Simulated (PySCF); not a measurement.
# Geometry relaxation, with input and output: BSiN2H7O

System: BSiN2H7O, SMILES NB(N)O[SiH3].
Method: PBE0-D3(BJ)/def2-SVP geometry optimisation, gas phase (PySCF 2.14.0).

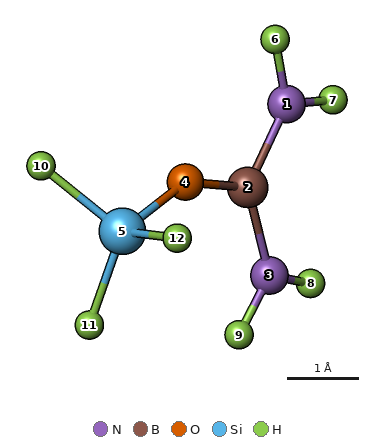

**Figure 1.** The structure as given in the input (ball-and-stick view, seen at a tilt; atoms are numbered from 1 in the order of the input). Bond lengths as drawn: B–N 1.38 to 1.42 Å, B–O 1.40 Å, H–N 0.97 to 1.02 Å, H–Si 1.46 to 1.48 Å and O–Si 1.57 Å.

Input
```
{"job": {"xc": "PBE0", "basis": "def2-SVP", "d3": "d3bj", "grid": 1, "shake": 0.01, "kind": "geom"}, "charge": 0, "multiplicity": 1}
N     -1.631770     0.774490     0.939150
B     -0.733260     0.002380     0.223090
N     -1.146110    -1.207540    -0.386870
O      0.591950     0.437420     0.136280
Si     2.043290     0.283360    -0.431500
H     -1.390100     1.670220     1.363160
H     -2.610100     0.565620     1.052140
H     -2.040460    -1.570740    -0.340760
H     -0.483920    -1.774520    -0.868770
H      2.896870     0.739030     0.688490
H      2.370960    -1.095810    -0.785680
H      2.172330     1.147820    -1.597740
```

The first line tells a small driver script what to run in PySCF; the rest is the geometry in Å.

Run as:
```bash
OMP_NUM_THREADS=1 python <driver script> task.json out
```

Output
```
step   0  E = -502.82650091  max force = 0.072667
step   1  E = -502.83637556  max force = 0.010254
step   2  E = -502.83706867  max force = 0.002605
step   3  E = -502.83729953  max force = 0.002780
step   4  E = -502.83748825  max force = 0.003160
step   5  E = -502.83770765  max force = 0.003938
step   6  E = -502.83778140  max force = 0.001529
step   7  E = -502.83779782  max force = 0.000933
step   8  E = -502.83781005  max force = 0.000517
step   9  E = -502.83781437  max force = 0.000227
optimisation converged
```

Trajectory as extended XYZ (Å, eV, eV/Å), 10 frames, from step=0 to step=9
```
12
Properties=species:S:1:pos:R:3:forces:R:3 step=0 energy=-13682.60602
N    -1.6318    0.7745    0.9392   -0.7652   1.5357   1.0523
B    -0.7333    0.0024    0.2231    0.9572  -0.4721  -0.4680
N    -1.1461   -1.2075   -0.3869    2.0693   1.0644  -0.0244
O     0.5919    0.4374    0.1363   -3.7367  -0.0583   1.0579
Si    2.0433    0.2834   -0.4315    2.0670   0.1736  -0.1103
H    -1.3901    1.6702    1.3632    0.0894  -0.4598  -0.2561
H    -2.6101    0.5656    1.0521   -0.0742  -0.1645  -0.0724
H    -2.0405   -1.5707   -0.3408   -2.0939  -0.8520   0.1082
H    -0.4839   -1.7745   -0.8688    0.3326  -0.4722  -0.3420
H     2.8969    0.7390    0.6885    0.5719   0.0347  -0.0345
H     2.3710   -1.0958   -0.7857    0.2412  -0.6958  -0.2505
H     2.1723    1.1478   -1.5977    0.3413   0.3662  -0.6602
12
Properties=species:S:1:pos:R:3:forces:R:3 step=1 energy=-13682.87472
N    -1.7034    0.7880    0.9740    0.1553  -0.5084  -0.4386
B    -0.7790    0.0131    0.2179   -0.1864   0.0429   0.0961
N    -1.1383   -1.1606   -0.4922   -0.4992  -0.1816   0.0143
O     0.5210    0.4763    0.2022    0.5273   0.1286  -0.0218
Si    2.0494    0.3115   -0.3990   -0.1852  -0.0973  -0.0558
H    -1.3302    1.5051    1.5622    0.0182   0.4225   0.2921
H    -2.6649    0.5436    1.1399   -0.0795  -0.0100   0.0561
H    -2.0752   -1.5601   -0.4600    0.4429   0.1557  -0.0369
H    -0.4687   -1.7294   -0.9882    0.0020   0.0237  -0.0098
H     3.0533    0.7408    0.6186   -0.0883  -0.0015   0.0564
H     2.3401   -1.1161   -0.7675   -0.0364   0.0510   0.0126
H     2.2472    1.1563   -1.6190   -0.0707  -0.0256   0.0352
12
Properties=species:S:1:pos:R:3:forces:R:3 step=2 energy=-13682.89358
N    -1.6996    0.7817    0.9822   -0.0148  -0.0207   0.0703
B    -0.7564    0.0253    0.2371   -0.0445   0.1340   0.0679
N    -1.1219   -1.1443   -0.4782   -0.0132  -0.1033  -0.0510
O     0.5470    0.4889    0.2180    0.0565   0.0767   0.0620
Si    2.0543    0.2970   -0.4105   -0.0803  -0.0477  -0.0154
H    -1.4260    1.5572    1.5701    0.0804  -0.0644  -0.1214
H    -2.6559    0.4942    1.1183   -0.0472  -0.0218  -0.0117
H    -2.0455   -1.5528   -0.4600    0.0503   0.0575   0.0133
H    -0.4485   -1.6999   -0.9837    0.0259   0.0021  -0.0078
H     3.0618    0.7051    0.6104   -0.0069  -0.0052   0.0115
H     2.3084   -1.1315   -0.7894    0.0009   0.0013  -0.0104
H     2.2335    1.1478   -1.6257   -0.0071  -0.0085  -0.0075
12
Properties=species:S:1:pos:R:3:forces:R:3 step=3 energy=-13682.89986
N    -1.7103    0.7786    0.9827    0.0042   0.0316   0.1010
B    -0.7564    0.0328    0.2459    0.0028  -0.0452  -0.0742
N    -1.0955   -1.1413   -0.4771    0.0713   0.0019  -0.0074
O     0.5447    0.5036    0.2343   -0.0459   0.1430   0.1311
Si    2.0397    0.2923   -0.4103   -0.0069  -0.0355  -0.0260
H    -1.4225    1.5650    1.5498   -0.0264  -0.0699  -0.0801
H    -2.6669    0.4906    1.1257    0.0428   0.0214  -0.0139
H    -2.0127   -1.5567   -0.4693   -0.0819  -0.0314  -0.0077
H    -0.4085   -1.6850   -0.9778    0.0019   0.0028   0.0094
H     3.0573    0.6802    0.6082    0.0151  -0.0052  -0.0070
H     2.2679   -1.1371   -0.7998    0.0092  -0.0128  -0.0114
H     2.2144    1.1456   -1.6236    0.0138  -0.0007  -0.0138
12
Properties=species:S:1:pos:R:3:forces:R:3 step=4 energy=-13682.90500
N    -1.7217    0.7738    0.9845   -0.0084   0.0003   0.0550
B    -0.7529    0.0421    0.2577    0.0316  -0.1625  -0.1411
N    -1.0616   -1.1382   -0.4718    0.0658   0.0698   0.0322
O     0.5433    0.5290    0.2624   -0.0885   0.1624   0.1459
Si    2.0217    0.2900   -0.4089    0.0684  -0.0457  -0.0635
H    -1.4439    1.5779    1.5274   -0.0332   0.0082   0.0036
H    -2.6766    0.4800    1.1234    0.0276   0.0232  -0.0144
H    -1.9732   -1.5652   -0.4852   -0.0884  -0.0406  -0.0110
H    -0.3560   -1.6693   -0.9600   -0.0071  -0.0104   0.0104
H     3.0651    0.6409    0.5971    0.0110  -0.0006  -0.0129
H     2.2099   -1.1403   -0.8188    0.0061  -0.0092  -0.0017
H     2.1970    1.1479   -1.6192    0.0151   0.0050  -0.0025
12
Properties=species:S:1:pos:R:3:forces:R:3 step=5 energy=-13682.91097
N    -1.7384    0.7603    0.9846    0.0102   0.0154   0.0296
B    -0.7388    0.0550    0.2772    0.0319  -0.2025  -0.1465
N    -1.0088   -1.1318   -0.4586    0.0434   0.0947   0.0441
O     0.5479    0.5731    0.3123   -0.1293   0.1032   0.1096
Si    1.9976    0.2895   -0.4081    0.1332  -0.0498  -0.0943
H    -1.4935    1.5928    1.4969   -0.0407   0.0627   0.0629
H    -2.6917    0.4538    1.0993    0.0036   0.0170  -0.0142
H    -1.9183   -1.5635   -0.5020   -0.0309  -0.0350  -0.0156
H    -0.2821   -1.6563   -0.9225   -0.0269  -0.0252   0.0080
H     3.0846    0.5767    0.5713    0.0022   0.0057  -0.0090
H     2.1177   -1.1396   -0.8509   -0.0004   0.0051   0.0136
H     2.1751    1.1583   -1.6108    0.0038   0.0086   0.0118
12
Properties=species:S:1:pos:R:3:forces:R:3 step=6 energy=-13682.91297
N    -1.7387    0.7600    0.9860   -0.0231  -0.0346   0.0005
B    -0.7357    0.0543    0.2809    0.0500  -0.0730  -0.0662
N    -0.9974   -1.1327   -0.4562   -0.0280   0.0660   0.0375
O     0.5481    0.5813    0.3249   -0.0442   0.0420   0.0507
Si    1.9929    0.2898   -0.4090    0.0786  -0.0248  -0.0583
H    -1.5078    1.5968    1.4988   -0.0032   0.0342   0.0280
H    -2.6937    0.4543    1.0862   -0.0129   0.0071  -0.0097
H    -1.9077   -1.5638   -0.5085    0.0021  -0.0173  -0.0061
H    -0.2679   -1.6619   -0.9103   -0.0141  -0.0134   0.0066
H     3.0903    0.5648    0.5620   -0.0018   0.0051  -0.0024
H     2.0998   -1.1382   -0.8581   -0.0016   0.0039   0.0111
H     2.1690    1.1638   -1.6081   -0.0020   0.0047   0.0082
12
Properties=species:S:1:pos:R:3:forces:R:3 step=7 energy=-13682.91342
N    -1.7387    0.7550    0.9851    0.0291   0.0104   0.0142
B    -0.7285    0.0536    0.2821   -0.0417   0.0421   0.0258
N    -1.0022   -1.1309   -0.4519    0.0271  -0.0266  -0.0382
O     0.5547    0.5848    0.3305   -0.0278  -0.0480  -0.0081
Si    1.9994    0.2922   -0.4115   -0.0007   0.0009  -0.0068
H    -1.5181    1.5910    1.5053   -0.0009   0.0072  -0.0025
H    -2.6960    0.4505    1.0673    0.0004   0.0006  -0.0053
H    -1.9163   -1.5558   -0.5038    0.0242   0.0190   0.0179
H    -0.2794   -1.6730   -0.9008    0.0067  -0.0090  -0.0054
H     3.1012    0.5682    0.5540   -0.0056   0.0039   0.0042
H     2.1045   -1.1359   -0.8587   -0.0045   0.0008   0.0039
H     2.1705    1.1690   -1.6089   -0.0063  -0.0012   0.0004
12
Properties=species:S:1:pos:R:3:forces:R:3 step=8 energy=-13682.91375
N    -1.7373    0.7568    0.9871    0.0006  -0.0078   0.0098
B    -0.7309    0.0532    0.2814    0.0052   0.0266   0.0071
N    -1.0004   -1.1309   -0.4551   -0.0072   0.0006  -0.0123
O     0.5525    0.5821    0.3285    0.0008  -0.0142   0.0051
Si    1.9977    0.2905   -0.4117   -0.0019   0.0028  -0.0035
H    -1.5141    1.5923    1.5072    0.0033  -0.0035  -0.0095
H    -2.6953    0.4545    1.0710   -0.0023   0.0027  -0.0048
H    -1.9135   -1.5572   -0.5035    0.0061  -0.0056   0.0039
H    -0.2768   -1.6708   -0.9057   -0.0009  -0.0018   0.0038
H     3.0971    0.5717    0.5551   -0.0012   0.0025   0.0003
H     2.1052   -1.1386   -0.8548   -0.0006  -0.0006   0.0019
H     2.1669    1.1649   -1.6110   -0.0018  -0.0017  -0.0018
12
Properties=species:S:1:pos:R:3:forces:R:3 step=9 energy=-13682.91387
N    -1.7370    0.7564    0.9889   -0.0003  -0.0090   0.0079
B    -0.7308    0.0537    0.2823    0.0015   0.0117  -0.0006
N    -0.9993   -1.1296   -0.4562   -0.0064   0.0048  -0.0092
O     0.5525    0.5822    0.3301    0.0066  -0.0081   0.0066
Si    1.9966    0.2897   -0.4119   -0.0021   0.0043  -0.0016
H    -1.5130    1.5924    1.5077   -0.0001  -0.0006  -0.0059
H    -2.6958    0.4562    1.0704   -0.0007   0.0034  -0.0043
H    -1.9110   -1.5586   -0.5041   -0.0013  -0.0040   0.0053
H    -0.2747   -1.6686   -0.9063    0.0019  -0.0019   0.0041
H     3.0970    0.5739    0.5528    0.0000   0.0020  -0.0011
H     2.1036   -1.1405   -0.8516    0.0010  -0.0006   0.0014
H     2.1631    1.1613   -1.6135   -0.0003  -0.0020  -0.0024
```

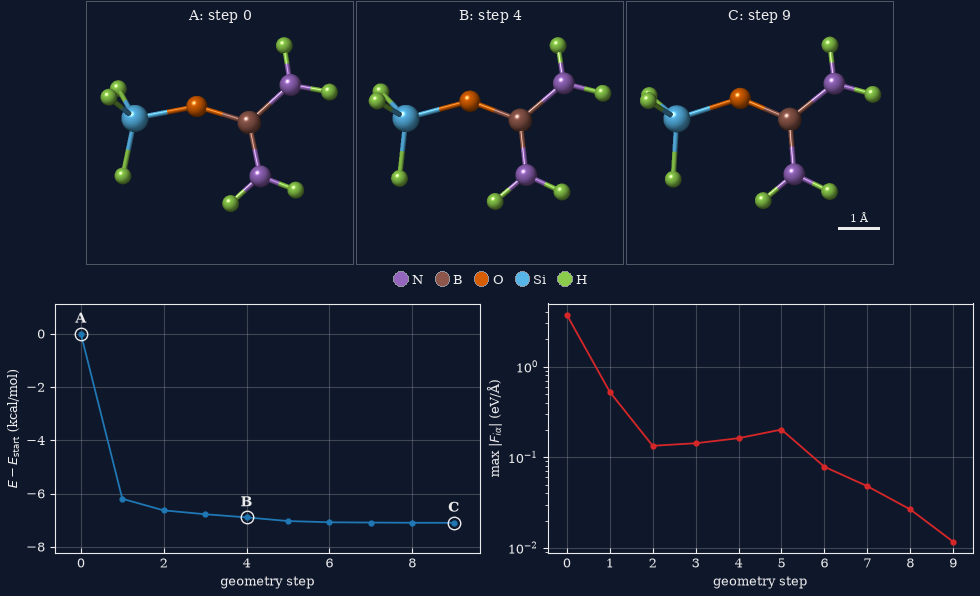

**Figure 2.** Frames of the relaxation (ball-and-stick view, seen at a tilt) above the curves, on which the letters mark them (steps are counted from 0).

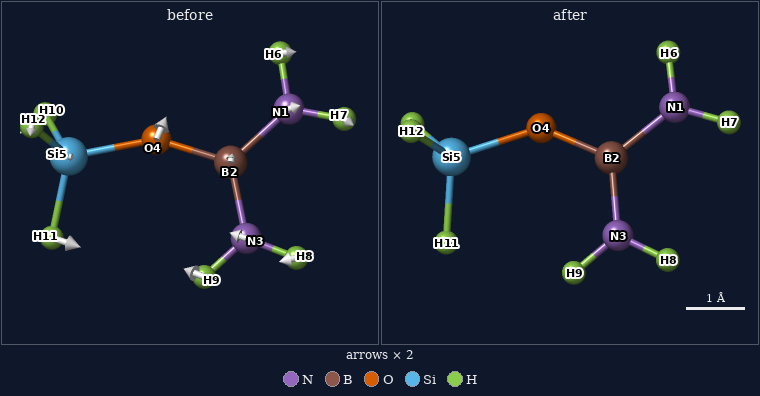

**Figure 3.** Before (left) and after (right) the relaxation, at one scale (ball-and-stick view, seen at a tilt). The white arrows give the displacements, magnified 2 times. The largest moves after the best rigid fit, 0.28 Å, are those of H10 and H11. By element the largest moves are H 0.28 Å, O 0.24 Å, N 0.16 Å, B 0.08 Å, Si 0.05 Å. Among the contacts that change: O4–Si5 1.566 → 1.650 Å, N3–H8 0.966 → 1.009 Å, Si5–H11 1.461 → 1.500 Å, Si5–H12 1.457 → 1.494 Å. Among the angles that change: B2–O4–Si5 150.5° → 136.5°, O4–Si5–H10 103.3° → 108.7°, H6–N1–H7 111.5° → 114.6°. The energy falls by 7.10 kcal/mol in 9 geometry steps. Largest force component: 3.7 eV/Å at the start, 0.012 eV/Å at the end. (Atoms are counted from 1 in the order of the input.)

Key numbers

| quantity | value |
| --- | --- |
| outcome | converged |
| total energy | −502.837814 hartree |
| dipole moment | 1.76 D |
| point group | C1 |
| hardware | 1 CPU thread, shared host |
| wall time | 35 s |
| peak memory | 0.45 GiB |

Hardware: one thread of Arm Neoverse V2. The machine was shared with other jobs.
